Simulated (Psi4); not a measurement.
**C4H8O (butyraldehyde) at HF/6-31G(d) (spherical functions)**

What is the vertical ionisation energy of C4H8O (butyraldehyde) at HF/6-31G* (spherical functions)? 

Program for the calculation: Psi4 1.11.

3 further runs of the same task are left out: 3 set aside as unsound or not needed.

## Step 1: The molecule

C4H8O has 13 atoms, charge 0, and is taken as a singlet. As SMILES, `CCCC=O`. The shape is that of a PBE0-D4/def2-TZVP optimisation. This is one conformer, not always the lowest.

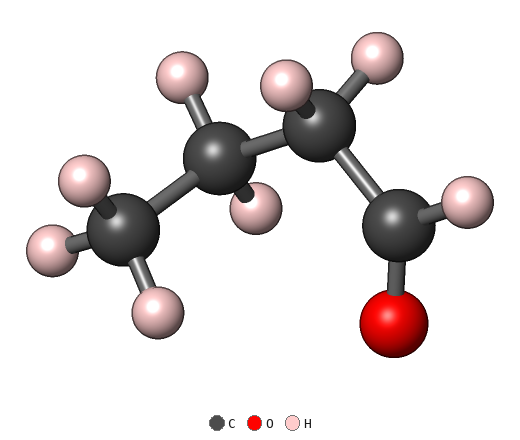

The structure, seen from a chosen angle (carbon dark grey, oxygen red, hydrogen pink).

## Step 2: The energy at HF/6-31G(d) (spherical functions)

Contents of c4h8o.inp:

```
memory 1600 mb

molecule mol {
  C     -1.358800     0.247600     0.768800
  C      0.157400     0.343500     0.817500
  C      0.841700    -0.545800    -0.204400
  C      0.730100    -0.083300    -1.626300
  O      0.239700     0.954200    -1.979300
  H     -1.817000     0.888100     1.525300
  H     -1.694400    -0.776900     0.955600
  H     -1.740200     0.557700    -0.205500
  H      0.513100     0.070500     1.815300
  H      0.465500     1.378500     0.645000
  H      0.464500    -1.576800    -0.164500
  H      1.919000    -0.637400    -0.005700
  H      1.164600    -0.781200    -2.376600
  units angstrom
  symmetry c1
  no_reorient
  no_com
}

set {
  reference     rhf
  puream        true
  e_convergence 1e-09
  d_convergence 1e-08
  scf_type      pk
}

e, wfn = energy("scf/6-31G*", return_wfn=True)
print_variables()
```

On the command line:

```sh
psi4 -i c4h8o.inp -o c4h8o.out -n 1
```

c4h8o.out:

```text
[...]
  Running in c1 symmetry.
[...]
  Nuclear repulsion =  176.442068377015090
[...]
  Multiplicity = 1
[...]
  Nalpha       = 20
  Nbeta        = 20
[...]
    Number of basis functions: 86
[...]
   @RHF iter   1:  -230.83377835612757   -8.21160e-01   6.00601e-03 ADIIS/DIIS
[...]
   @RHF iter  13:  -230.98419338668563   -2.50111e-12   6.37539e-09 DIIS
[...]
    Orbital Energies [Eh]
    ---------------------
    Doubly Occupied:
       1A    -20.563178     2A    -11.331487     3A    -11.237814
       4A    -11.223507     5A    -11.208368     6A     -1.397367
       7A     -1.081344     8A     -0.973630     9A     -0.848672
      10A     -0.761516    11A     -0.684805    12A     -0.638429
      13A     -0.622259    14A     -0.581340    15A     -0.563276
      16A     -0.518516    17A     -0.494969    18A     -0.481812
      19A     -0.479849    20A     -0.413765
[...]
  @RHF Final Energy:  -230.98419338668563
   => Energetics <=
    Nuclear Repulsion Energy =            176.4420683770150902
    One-Electron Energy =                -662.6407170812167351
    Two-Electron Energy =                 255.2144553175160411
    Total Energy =                       -230.9841933866856323
[...]
 Multipole Moments:
 ------------------------------------------------------------------------------------
     Multipole            Electronic (a.u.)      Nuclear  (a.u.)        Total (a.u.)
 ------------------------------------------------------------------------------------
 L = 1.  Multiply by 2.5417464519 to convert [e a0] to [Debye]
 Dipole X            :         -6.0193438            6.4536037            0.4342599
 Dipole Y            :        -13.2360842           12.3363211           -0.8997631
 Dipole Z            :         29.0667864          -28.5573522            0.5094342
 Magnitude           :                                                    1.1214626
[...]
```

Wall time 2 s (1 thread of AMD EPYC 9R45 (Zen 5), shared host); peak memory 0.29 GiB.

## Step 3: The doublet cation: energy and gradient at UHF/6-31G(d) (spherical functions)

Contents of c4h8o.xyz:

```xyz
13
C4H8O
C     -1.358800     0.247600     0.768800
C      0.157400     0.343500     0.817500
C      0.841700    -0.545800    -0.204400
C      0.730100    -0.083300    -1.626300
O      0.239700     0.954200    -1.979300
H     -1.817000     0.888100     1.525300
H     -1.694400    -0.776900     0.955600
H     -1.740200     0.557700    -0.205500
H      0.513100     0.070500     1.815300
H      0.465500     1.378500     0.645000
H      0.464500    -1.576800    -0.164500
H      1.919000    -0.637400    -0.005700
H      1.164600    -0.781200    -2.376600
```

Contents of c4h8o_ase.py:

```python
import numpy as np
from ase.calculators.psi4 import Psi4
from ase.io import read

a = read('c4h8o.xyz')
calc = Psi4(atoms=a, method='hf', basis='6-31G*', memory='1600MB', num_threads=1, charge=1, multiplicity=2, label='c4h8o', reference='uhf')
calc.psi4.set_options({'puream': True, 'e_convergence': 1e-09, 'd_convergence': 1e-08, 'scf_type': 'pk', 'maxiter': 200})
a.calc = calc

forces = a.get_forces()
print(f'energy: {a.get_potential_energy():.6f} eV')
print('forces / eV A^-1')
print(np.round(forces, 5))
```

On the command line:

```sh
python c4h8o_ase.py
```

c4h8o.dat, shortened:

```text
[...]
  Running in c1 symmetry.
[...]
  Nuclear repulsion =  176.442068377015090
[...]
  Multiplicity = 2
[...]
  Nalpha       = 20
  Nbeta        = 19
[...]
    Number of basis functions: 86
[...]
   @UHF iter   1:  -230.48592090786622   -4.73302e-01   5.40567e-03 ADIIS/DIIS
[...]
   @UHF iter  21:  -230.66575167833486   -2.95586e-12   6.25576e-09 DIIS
[...]
   @S^2 Observed:                7.766673605E-01
[...]
  @UHF Final Energy:  -230.66575167833486
   => Energetics <=
    Nuclear Repulsion Energy =            176.4420683770150902
    One-Electron Energy =                -652.4997678779002399
    Two-Electron Energy =                 245.3919478225503212
    Total Energy =                       -230.6657516783348569
  UHF NO Occupations:
  HONO-2 :   18  A 1.9960804
  HONO-1 :   19  A 1.9931868
[...]
 Multipole Moments:
[...]
  -Total Gradient:
     Atom            X                  Y                   Z
    ------   -----------------  -----------------  -----------------
       1        0.009970842648     0.003486423437    -0.000919385433
       2       -0.000769895941    -0.013925008924    -0.011166038409
       3       -0.002733088425     0.006672354548    -0.014438355541
       4       -0.022188338355     0.045073137927    -0.004945275475
       5        0.006400194502    -0.015310860294     0.010608501578
       6       -0.003609289314     0.003436432136     0.005442942296
       7       -0.001208973666    -0.006097954809     0.001122176606
       8        0.002126282879     0.000627721775    -0.004141050818
       9        0.000151673731    -0.000393045543     0.008603364224
      10       -0.000223239395     0.004574143510    -0.004397889730
      11       -0.001636659111    -0.006448360412     0.006577491596
      12        0.004117258424    -0.002464075597     0.007219551242
[...]
```

The script printed:

```text
energy: -6276.734812 eV
forces / eV A^-1
[[-0.51272 -0.17928  0.04728]
 [ 0.03959  0.71605  0.57418]
 [ 0.14054 -0.34311  0.74245]
 [ 1.14097 -2.31775  0.2543 ]
 [-0.32911  0.78732 -0.54551]
 [ 0.1856  -0.17671 -0.27989]
 [ 0.06217  0.31357 -0.0577 ]
 [-0.10934 -0.03228  0.21294]
 [-0.0078   0.02021 -0.4424 ]
 [ 0.01148 -0.23521  0.22615]
 [ 0.08416  0.33159 -0.33823]
 [-0.21172  0.12671 -0.37124]
 [-0.49382  0.98889 -0.02232]]
```

Run time: 4.8 s. Hardware: 1 thread of AMD EPYC 9R45 (Zen 5), shared host; peak memory 0.3 GiB.

## Step 4: Results

At HF/6-31G* (spherical functions):

| quantity | value |
| --- | --- |
| singlet C4H8O: total energy | -230.98419 Eh |
| singlet C4H8O: dipole moment | 2.85 D |
| singlet C4H8O: HOMO energy | -11.26 eV |
| singlet C4H8O: LUMO energy | 4.36 eV |
| singlet C4H8O: HOMO–LUMO gap | 15.62 eV |
| doublet cation: total energy | -230.66575 Eh |
| doublet cation: HOMO energy (highest over α and β) | -17.86 eV |
| doublet cation: LUMO energy (lowest over α and β) | -6.07 eV |
| doublet cation: ⟨S²⟩ | 0.777 |
| doublet cation: largest force on an atom | 2.596 eV/Å |
| vertical ionisation energy (to the doublet cation) | 8.665 eV |

Removing an electron at fixed nuclei costs 8.67 eV (200 kcal/mol). −ε(HOMO) before ionisation, 11.26 eV, is 2.59 eV above this ionisation energy.
